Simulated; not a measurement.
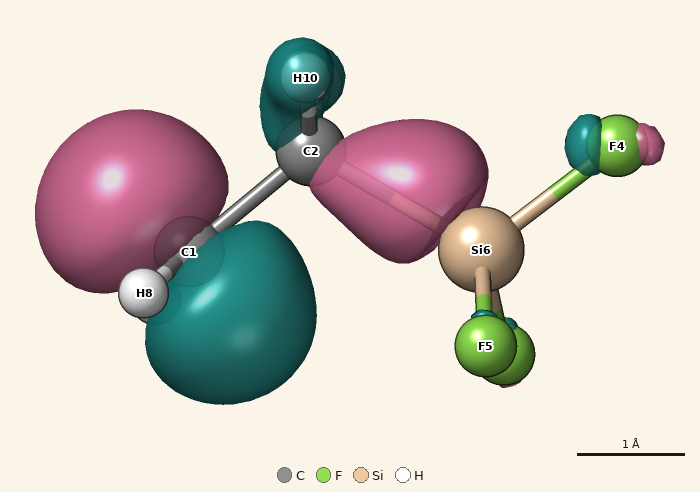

Figure. C$_{2}$H$_{4}$F$_{3}$Si (SMILES [CH2]C[Si](F)(F)F) (doublet). The HOMO (α) at ±0.15 Å⁻³ᐟ² (teal and pink are the two phases), seen at a tilt.

Geometry: PBE0-D3(BJ)/def2-SVP.

Computed with an electronic-structure code, isolated molecule in a Gaussian basis; Kohn-Sham density functional theory, functional PBE0.

```xyz
10

C    -0.8729    0.9250   -1.1600
C     0.3326    0.1890   -1.6130
F    -0.6321   -2.3059   -0.6102
F     1.9139   -2.1318   -0.9859
F     0.8151   -0.8876    0.9884
Si    0.6137   -1.2981   -0.5486
H    -1.8650    0.6299   -1.5076
H    -0.8048    1.6535   -0.3497
H     0.2394   -0.1674   -2.6536
H     1.2458    0.8068   -1.5582
```

> What is the character of this orbital?

Its weight (Hirshfeld) is mainly on C1 (about 60 %), C2 (about 10 %) and Si6 (about 10 %). Its energy is −6.52 eV.

The run behind this (10 atoms in its input) took 11 s (wall time) on 2 threads of Arm Neoverse V1. The host was shared, and the program was a development build.
